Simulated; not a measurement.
Geometry relaxation, with input and output: AlW (part 1 of 2)

- system: AlW (4 atoms in the cell)
- method: DFT PBE, scalar-relativistic, plane waves, PAW, no spin polarisation

The structure was made by a generator, so it may or may not be a known phase.

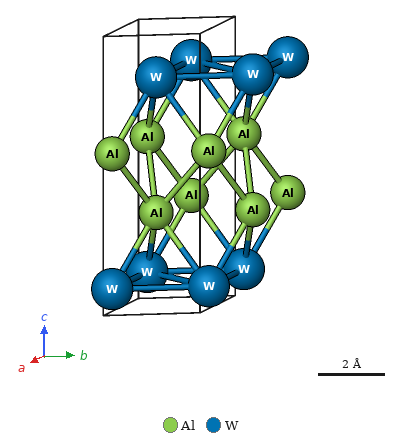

*The input geometry (ball-and-stick view of the cell of the calculation, repeated 2 × 2 × 1, seen slightly off an axis). An atom can appear more than once, as a periodic image.*

Input file:
```yaml
crystal:
  lattice:
    - [2.96829612, 0.0, 0.0]
    - [-1.48414806, 2.57061985, 0.0]
    - [0.0, 0.0, 8.62610267]
  atoms:
    - { symbol: Al, position: [0.33333333, 0.66666667, 0.38274815] }
    - { symbol: Al, position: [0.66666667, 0.33333333, 0.61725185] }
    - { symbol: W, position: [0.33333333, 0.66666667, 0.86734388] }
    - { symbol: W, position: [0.66666667, 0.33333333, 0.13265612] }
basis:
  ecutwfc: 420
kpoints:
  mp_grid: { grid: [6, 6, 2] }
hamiltonian:
  xc: pbe
scf:
  occupations: { method: gaussian, width: 0.1 }
  lower_state_search: "off"
output:
  forces: true
  stress: true
  eigenvalues: true
relax:
  adjacent_minimum: "off"
  f_tol: 0.04
  max_steps: 70
  cell: { stress_tol: 0.4 }
```

Launch command:
```bash
dft run input.yaml --threads 1 --pin off --max-ram 2560MiB --backend cpu --events-out ev --progress --plain --runs-dir out
```

The program's output:
```
Engine: dft, aarch64-unknown-linux-gnu
Pseudopotentials: kind: paw
Pseudopotential: Al, paw, valence charge 3, recommended cutoff 420 eV (normal), Al.paw
Pseudopotential: W, paw, valence charge 14, recommended cutoff 420 eV (normal), W.paw
Functional definition: PBE
  parameter kappa = 0.804
  parameter beta = 0.06672455060314922
  exchange = pbe_x(kappa = kappa, mu = beta*pi^2/3)
  correlation = pbe_c(beta = beta)
Crystal: 4 atoms, lattice volume = 65.820 Å³
Basis set: ecut = 420 eV, 1265 PW (Γ), exchange–correlation on 40×40×120 points (8 copies of the dense FFT grid, shifted against one another)
Bands: 21, of which v1, the nominal top of the filled ones, is band 17 counted from 1 (16 counted from 0)
Symmetry: 12 space group operations
Space group: P-3m1 (ITA 164), of the structure as read, at distance tolerance 4.0e-5 Å
k-points: 14 of 72
Non-local potential: Al, projectors of the file, l = 0: 2, l = 1: 2, l = 2: 1
Non-local potential: W, projectors of the file, l = 0: 3, l = 1: 2, l = 2: 2, l = 3: 1
PAW form: soft (Blöchl's): semilocal exchange-correlation on the pseudo side does not see the compensation charge
PAW one-centre angular grid: Al, 110 points (default); XC on 64 Gauss nodes
PAW one-centre angular grid: W, 590 points (default); XC on 64 Gauss nodes
Initial density: superposition of atomic densities (neutral atoms: chi_scale 0, normalization atom), corrected by the library's trained network
Initial wavefunctions: pseudopotential atomic-orbital guess
Functional: x = pbe(κ = 0.804, μ = 0.2195149727645171), c = pbe(β = 0.06672455060314922)
SCF iter   1: F=—  HF=-21843.679142 eV  |F-HF|=—  |Δ(HF+E_count)|=         —  Δρ=9.86e-3  dr2=2.42e-1  ethr=1.77e-3  ⟨swp⟩=5.6  Hψ=1416  notcnv=0
preconditioner: auto → none  [insulator: Δε(μ)=0.133 eV  Ē_g=4.766 eV  σ=0.100 eV  W_gap=0.64  n_scr=6 (ndim 8)  ℏωp=19.4 eV  f_vac=0.000  D(μ)=3.65/eV (n_scr^D=38)  ε∞_Penn≈17.6]
SCF iter   2: F=—  HF=-21843.681101 eV  |F-HF|=—  |Δ(HF+E_count)|=   1.96e-3  Δρ=6.64e-3  dr2=4.01e-1  ethr=7.11e-4  ⟨swp⟩=1.7  Hψ=430  notcnv=0
SCF iter   3: F=—  HF=-21843.659189 eV  |F-HF|=—  |Δ(HF+E_count)|=   2.19e-2  Δρ=3.50e-3  dr2=2.48e-2  ethr=7.11e-4  ⟨swp⟩=2.0  Hψ=359  notcnv=0
SCF iter   4: F=—  HF=-21843.657569 eV  |F-HF|=—  |Δ(HF+E_count)|=   1.62e-3  Δρ=9.54e-4  dr2=4.23e-4  ethr=7.30e-5  ⟨swp⟩=1.1  Hψ=333  notcnv=0
SCF iter   5: F=—  HF=-21843.657548 eV  |F-HF|=—  |Δ(HF+E_count)|=   2.11e-5  Δρ=3.51e-4  dr2=5.09e-5  ethr=1.24e-6  ⟨swp⟩=2.1  Hψ=420  notcnv=0
SCF iter   6: F=—  HF=-21843.657569 eV  |F-HF|=—  |Δ(HF+E_count)|=   2.10e-5  Δρ=6.75e-5  dr2=1.34e-5  ethr=1.50e-7  ⟨swp⟩=2.6  Hψ=435  notcnv=0
SCF iter   7: F=-21843.657568 eV  HF=-21843.657568 eV  |F-HF|=2.44e-9  |Δ(HF+E_count)|=   5.34e-7  Δρ=1.45e-5  dr2=7.06e-8  ethr=2.94e-10  ⟨swp⟩=4.2  Hψ=1235  notcnv=0
SCF 1 converged in 7 iterations: F = -21843.657568 eV  dr2 = 7.06e-8
  greatest PAW one-centre occupation: 1.000 electrons in one spin orbital (limit 2), on the W atom at site 3 (counted from 0), in its partial waves of l = 0
relax step   1: F+E_penalty+E_count = -21843.65756841 eV  Δ(F+E_penalty+E_count) = +0.000e0 eV  max|allowed force component| = 9.715e-1 eV/Å  Δτ_max = 0.0000 Å  P = -6.789 GPa  Ω = 65.820 Å³  (7 SCF iters, dr2 threshold 1.00e-7 eV, accepted)
Crystal: 4 atoms, lattice volume = 59.907 Å³
Basis set: ecut = 420 eV, 1181 PW (Γ), exchange–correlation on 40×40×120 points (8 copies of the dense FFT grid, shifted against one another)
Initial density: handed on by an earlier stage of this run
Initial wavefunctions: those handed on with the density
iter 1 solved again at ethr=1.39e-3 eV; its pass at ethr=3.10e-3 eV (dr2=4.73e-1 eV) is discarded
SCF iter   1: F=—  HF=-21843.657225 eV  |F-HF|=—  |Δ(HF+E_count)|=         —  Δρ=1.26e-2  dr2=4.76e-1  ethr=1.39e-3  ⟨swp⟩=1.0  Hψ=1967  notcnv=0
preconditioner: auto → none  [metal: Δε(μ)=0.080 eV  Ē_g=5.365 eV  σ=0.100 eV  W_gap=0.40  n_scr=6 (ndim 8)  ℏωp=20.4 eV  f_vac=0.000  D(μ)=3.99/eV (n_scr^D=50)]
SCF iter   2: F=—  HF=-21843.636516 eV  |F-HF|=—  |Δ(HF+E_count)|=   2.07e-2  Δρ=7.03e-3  dr2=2.95e-1  ethr=1.39e-3  ⟨swp⟩=2.2  Hψ=449  notcnv=0
SCF iter   3: F=—  HF=-21843.619284 eV  |F-HF|=—  |Δ(HF+E_count)|=   1.72e-2  Δρ=3.98e-3  dr2=2.86e-2  ethr=8.69e-4  ⟨swp⟩=1.5  Hψ=399  notcnv=0
SCF iter   4: F=—  HF=-21843.617332 eV  |F-HF|=—  |Δ(HF+E_count)|=   1.95e-3  Δρ=1.19e-3  dr2=4.77e-4  ethr=8.42e-5  ⟨swp⟩=1.4  Hψ=324  notcnv=0
SCF iter   5: F=—  HF=-21843.617295 eV  |F-HF|=—  |Δ(HF+E_count)|=   3.71e-5  Δρ=4.14e-4  dr2=9.56e-5  ethr=1.40e-6  ⟨swp⟩=2.0  Hψ=413  notcnv=0
SCF iter   6: F=—  HF=-21843.617307 eV  |F-HF|=—  |Δ(HF+E_count)|=   1.18e-5  Δρ=9.89e-5  dr2=3.18e-6  ethr=2.81e-7  ⟨swp⟩=1.8  Hψ=348  notcnv=0
SCF iter   7: F=-21843.617307 eV  HF=-21843.617307 eV  |F-HF|=7.26e-9  |Δ(HF+E_count)|=   4.92e-7  Δρ=1.58e-5  dr2=4.90e-8  ethr=1.18e-9  ⟨swp⟩=6.2  Hψ=1332  notcnv=0
SCF 2 converged in 7 iterations: F = -21843.617307 eV  dr2 = 4.90e-8
relax step   2: F+E_penalty+E_count = -21843.61730738 eV  Δ(F+E_penalty+E_count) = +4.026e-2 eV  max|allowed force component| = 1.993e0 eV/Å  Δτ_max = 0.1088 Å  P = +16.476 GPa  Ω = 59.907 Å³  energy of the carried Pulay correction = +2.223e-3 eV  (7 SCF iters, dr2 threshold 4.00e-7 eV, rejected (line search))
Crystal: 4 atoms, lattice volume = 63.735 Å³
Basis set: ecut = 420 eV, 1253 PW (Γ), exchange–correlation on 40×40×120 points (8 copies of the dense FFT grid, shifted against one another)
iter 1 solved again at ethr=1.43e-3 eV; its pass at ethr=3.10e-3 eV (dr2=4.87e-1 eV) is discarded
SCF iter   1: F=—  HF=-21843.939420 eV  |F-HF|=—  |Δ(HF+E_count)|=         —  Δρ=1.19e-2  dr2=4.85e-1  ethr=1.43e-3  ⟨swp⟩=1.0  Hψ=1942  notcnv=0
preconditioner: auto → none  [metal: Δε(μ)=0.086 eV  Ē_g=5.016 eV  σ=0.100 eV  W_gap=0.45  n_scr=6 (ndim 8)  ℏωp=19.7 eV  f_vac=0.000  D(μ)=4.02/eV (n_scr^D=50)]
SCF iter   2: F=—  HF=-21843.948495 eV  |F-HF|=—  |Δ(HF+E_count)|=   9.07e-3  Δρ=7.62e-3  dr2=4.87e-1  ethr=1.43e-3  ⟨swp⟩=2.2  Hψ=460  notcnv=0
SCF iter   3: F=—  HF=-21843.910323 eV  |F-HF|=—  |Δ(HF+E_count)|=   3.82e-2  Δρ=3.11e-3  dr2=7.09e-3  ethr=1.43e-3  ⟨swp⟩=1.2  Hψ=394  notcnv=0
SCF iter   4: F=—  HF=-21843.909945 eV  |F-HF|=—  |Δ(HF+E_count)|=   3.78e-4  Δρ=1.23e-3  dr2=4.80e-3  ethr=2.09e-5  ⟨swp⟩=2.1  Hψ=393  notcnv=0
SCF iter   5: F=—  HF=-21843.909714 eV  |F-HF|=—  |Δ(HF+E_count)|=   2.32e-4  Δρ=4.33e-4  dr2=2.81e-4  ethr=1.41e-5  ⟨swp⟩=1.0  Hψ=294  notcnv=0
SCF iter   6: F=—  HF=-21843.909687 eV  |F-HF|=—  |Δ(HF+E_count)|=   2.66e-5  Δρ=9.89e-5  dr2=4.42e-5  ethr=8.26e-7  ⟨swp⟩=2.1  Hψ=403  notcnv=0
SCF iter   7: F=—  HF=-21843.909733 eV  |F-HF|=—  |Δ(HF+E_count)|=   4.61e-5  Δρ=2.61e-5  dr2=1.96e-7  ethr=1.30e-7  ⟨swp⟩=1.0  Hψ=294  notcnv=0
SCF iter   8: F=—  HF=-21843.909735 eV  |F-HF|=—  |Δ(HF+E_count)|=   1.81e-6  Δρ=7.29e-6  dr2=1.70e-8  ethr=5.76e-10  ⟨swp⟩=2.2  Hψ=384  notcnv=0
SCF iter   9: F=—  HF=-21843.909735 eV  |F-HF|=—  |Δ(HF+E_count)|=   3.91e-9  Δρ=1.51e-6  dr2=4.69e-9  ethr=7.53e-12  ⟨swp⟩=4.6  Hψ=1028  notcnv=0
SCF iter  10: F=-21843.909735 eV  HF=-21843.909735 eV  |F-HF|=1.10e-9  |Δ(HF+E_count)|=  9.82e-11  Δρ=5.32e-7  dr2=1.18e-9  ethr=7.53e-12  ⟨swp⟩=3.1  Hψ=812  notcnv=0
SCF 3 converged in 10 iterations: F = -21843.909735 eV  dr2 = 1.18e-9
relax step   3: F+E_penalty+E_count = -21843.90973487 eV  Δ(F+E_penalty+E_count) = -2.522e-1 eV  max|allowed force component| = 3.250e-1 eV/Å  Δτ_max = 0.0529 Å  P = -0.225 GPa  Ω = 63.735 Å³  energy of the carried Pulay correction = +7.606e-4 eV  (10 SCF iters, accepted)
Crystal: 4 atoms, lattice volume = 63.232 Å³
Basis set: ecut = 420 eV, 1255 PW (Γ), exchange–correlation on 40×40×120 points (8 copies of the dense FFT grid, shifted against one another)
iter 1 solved again at ethr=3.56e-4 eV; its pass at ethr=3.10e-3 eV (dr2=1.21e-1 eV) is discarded
SCF iter   1: F=—  HF=-21843.975240 eV  |F-HF|=—  |Δ(HF+E_count)|=         —  Δρ=6.57e-3  dr2=1.21e-1  ethr=3.56e-4  ⟨swp⟩=1.0  Hψ=1841  notcnv=0
preconditioner: auto → none  [insulator: Δε(μ)=0.142 eV  Ē_g=5.068 eV  σ=0.100 eV  W_gap=0.58  n_scr=6 (ndim 8)  ℏωp=19.8 eV  f_vac=0.000  D(μ)=3.23/eV (n_scr^D=38)  ε∞_Penn≈16.3]
SCF iter   2: F=—  HF=-21843.978865 eV  |F-HF|=—  |Δ(HF+E_count)|=   3.62e-3  Δρ=5.23e-3  dr2=2.72e-1  ethr=3.56e-4  ⟨swp⟩=2.1  Hψ=442  notcnv=0
SCF iter   3: F=—  HF=-21843.964575 eV  |F-HF|=—  |Δ(HF+E_count)|=   1.43e-2  Δρ=2.13e-3  dr2=6.16e-3  ethr=3.56e-4  ⟨swp⟩=1.4  Hψ=371  notcnv=0
SCF iter   4: F=—  HF=-21843.963991 eV  |F-HF|=—  |Δ(HF+E_count)|=   5.84e-4  Δρ=4.10e-4  dr2=1.08e-4  ethr=1.81e-5  ⟨swp⟩=1.3  Hψ=346  notcnv=0
SCF iter   5: F=—  HF=-21843.964070 eV  |F-HF|=—  |Δ(HF+E_count)|=   7.88e-5  Δρ=1.49e-4  dr2=2.28e-5  ethr=3.19e-7  ⟨swp⟩=2.2  Hψ=443  notcnv=0
SCF iter   6: F=—  HF=-21843.964067 eV  |F-HF|=—  |Δ(HF+E_count)|=   2.22e-6  Δρ=4.19e-5  dr2=4.71e-7  ethr=6.72e-8  ⟨swp⟩=2.4  Hψ=399  notcnv=0
SCF iter   7: F=-21843.964067 eV  HF=-21843.964067 eV  |F-HF|=1.58e-8  |Δ(HF+E_count)|=   8.32e-8  Δρ=9.43e-6  dr2=4.18e-8  ethr=1.18e-9  ⟨swp⟩=5.0  Hψ=1109  notcnv=0
SCF 4 converged in 7 iterations: F = -21843.964067 eV  dr2 = 4.18e-8
relax step   4: F+E_penalty+E_count = -21843.96406747 eV  Δ(F+E_penalty+E_count) = -5.433e-2 eV  max|allowed force component| = 2.630e-1 eV/Å  Δτ_max = 0.0249 Å  P = +1.683 GPa  Ω = 63.232 Å³  energy of the carried Pulay correction = +9.478e-4 eV  (7 SCF iters, dr2 threshold 4.00e-7 eV, accepted)
Crystal: 4 atoms, lattice volume = 63.689 Å³
iter 1 solved again at ethr=3.45e-5 eV; its pass at ethr=3.10e-3 eV (dr2=1.17e-2 eV) is discarded
SCF iter   1: F=—  HF=-21843.970455 eV  |F-HF|=—  |Δ(HF+E_count)|=         —  Δρ=1.74e-3  dr2=1.16e-2  ethr=3.45e-5  ⟨swp⟩=1.3  Hψ=1565  notcnv=0
preconditioner: auto → none  [insulator: Δε(μ)=0.140 eV  Ē_g=5.031 eV  σ=0.100 eV  W_gap=0.60  n_scr=6 (ndim 8)  ℏωp=19.7 eV  f_vac=0.000  D(μ)=3.48/eV (n_scr^D=38)  ε∞_Penn≈16.4]
SCF iter   2: F=—  HF=-21843.970621 eV  |F-HF|=—  |Δ(HF+E_count)|=   1.66e-4  Δρ=1.28e-3  dr2=1.59e-2  ethr=3.40e-5  ⟨swp⟩=2.0  Hψ=367  notcnv=0
SCF iter   3: F=—  HF=-21843.969645 eV  |F-HF|=—  |Δ(HF+E_count)|=   9.76e-4  Δρ=4.74e-4  dr2=1.01e-4  ethr=3.40e-5  ⟨swp⟩=1.3  Hψ=299  notcnv=0
SCF iter   4: F=—  HF=-21843.969712 eV  |F-HF|=—  |Δ(HF+E_count)|=   6.67e-5  Δρ=1.03e-4  dr2=1.85e-5  ethr=2.98e-7  ⟨swp⟩=2.0  Hψ=414  notcnv=0
SCF iter   5: F=—  HF=-21843.969712 eV  |F-HF|=—  |Δ(HF+E_count)|=   5.86e-7  Δρ=4.04e-5  dr2=3.47e-6  ethr=5.45e-8  ⟨swp⟩=2.0  Hψ=403  notcnv=0
SCF iter   6: F=—  HF=-21843.969711 eV  |F-HF|=—  |Δ(HF+E_count)|=   4.84e-7  Δρ=1.80e-5  dr2=1.48e-6  ethr=1.02e-8  ⟨swp⟩=2.1  Hψ=385  notcnv=0
SCF iter   7: F=-21843.969711 eV  HF=-21843.969711 eV  |F-HF|=5.65e-9  |Δ(HF+E_count)|=   1.15e-7  Δρ=2.34e-6  dr2=7.21e-9  ethr=1.18e-9  ⟨swp⟩=3.0  Hψ=1017  notcnv=0
SCF 5 converged in 7 iterations: F = -21843.969711 eV  dr2 = 7.21e-9
relax step   5: F+E_penalty+E_count = -21843.96971098 eV  Δ(F+E_penalty+E_count) = -5.644e-3 eV  max|allowed force component| = 5.508e-2 eV/Å  Δτ_max = 0.0071 Å  P = +0.031 GPa  Ω = 63.689 Å³  energy of the carried Pulay correction = +7.778e-4 eV  (7 SCF iters, dr2 threshold 4.00e-7 eV, accepted)
Crystal: 4 atoms, lattice volume = 63.635 Å³
iter 1 solved again at ethr=3.32e-5 eV; its pass at ethr=3.10e-3 eV (dr2=1.13e-2 eV) is discarded
SCF iter   1: F=—  HF=-21843.970926 eV  |F-HF|=—  |Δ(HF+E_count)|=         —  Δρ=1.30e-3  dr2=1.12e-2  ethr=3.32e-5  ⟨swp⟩=1.1  Hψ=1446  notcnv=0
preconditioner: auto → none  [insulator: Δε(μ)=0.118 eV  Ē_g=5.032 eV  σ=0.100 eV  W_gap=0.53  n_scr=6 (ndim 8)  ℏωp=19.7 eV  f_vac=0.000  D(μ)=3.26/eV (n_scr^D=38)  ε∞_Penn≈16.4]
SCF iter   2: F=—  HF=-21843.971174 eV  |F-HF|=—  |Δ(HF+E_count)|=   2.48e-4  Δρ=1.21e-3  dr2=1.57e-2  ethr=3.30e-5  ⟨swp⟩=2.0  Hψ=359  notcnv=0
SCF iter   3: F=—  HF=-21843.970217 eV  |F-HF|=—  |Δ(HF+E_count)|=   9.57e-4  Δρ=3.19e-4  dr2=5.06e-4  ethr=3.30e-5  ⟨swp⟩=1.0  Hψ=294  notcnv=0
SCF iter   4: F=—  HF=-21843.970177 eV  |F-HF|=—  |Δ(HF+E_count)|=   4.05e-5  Δρ=7.36e-5  dr2=9.75e-6  ethr=1.49e-6  ⟨swp⟩=1.1  Hψ=296  notcnv=0
SCF iter   5: F=—  HF=-21843.970269 eV  |F-HF|=—  |Δ(HF+E_count)|=   9.21e-5  Δρ=3.49e-5  dr2=7.32e-7  ethr=2.87e-8  ⟨swp⟩=2.0  Hψ=408  notcnv=0
SCF iter   6: F=—  HF=-21843.970269 eV  |F-HF|=—  |Δ(HF+E_count)|=   2.33e-8  Δρ=1.42e-5  dr2=4.24e-7  ethr=5.58e-10  ⟨swp⟩=5.6  Hψ=1311  notcnv=0
SCF iter   7: F=-21843.970269 eV  HF=-21843.970269 eV  |F-HF|=5.85e-8  |Δ(HF+E_count)|=   6.45e-8  Δρ=5.62e-6  dr2=6.49e-8  ethr=5.58e-10  ⟨swp⟩=2.6  Hψ=1003  notcnv=0
SCF 6 converged in 7 iterations: F = -21843.970269 eV  dr2 = 6.49e-8
relax step   6: F+E_penalty+E_count = -21843.97026855 eV  Δ(F+E_penalty+E_count) = -5.576e-4 eV  max|allowed force component| = 1.733e-2 eV/Å  Δτ_max = 0.0043 Å  P = +0.009 GPa  Ω = 63.635 Å³  energy of the carried Pulay correction = +7.978e-4 eV  (7 SCF iters, dr2 threshold 1.90e-7 eV, accepted)
Basis set: ecut = 420 eV, 1255 PW (Γ), exchange–correlation on 40×40×128 points (8 copies of the dense FFT grid, shifted against one another)
Initial wavefunctions: pseudopotential atomic-orbital guess (no wavefunctions were taken with the density)
iter 1 solved again at ethr=7.02e-8 eV; its pass at ethr=3.10e-3 eV (dr2=2.39e-5 eV) is discarded
```

Cost: the PBE cell relaxation behind this (4 atoms in its input) took 19 s of wall time on one thread of Arm Neoverse N1, with a peak memory of 0.32 GiB. The host was shared, so the time is rough. The program was a development build.
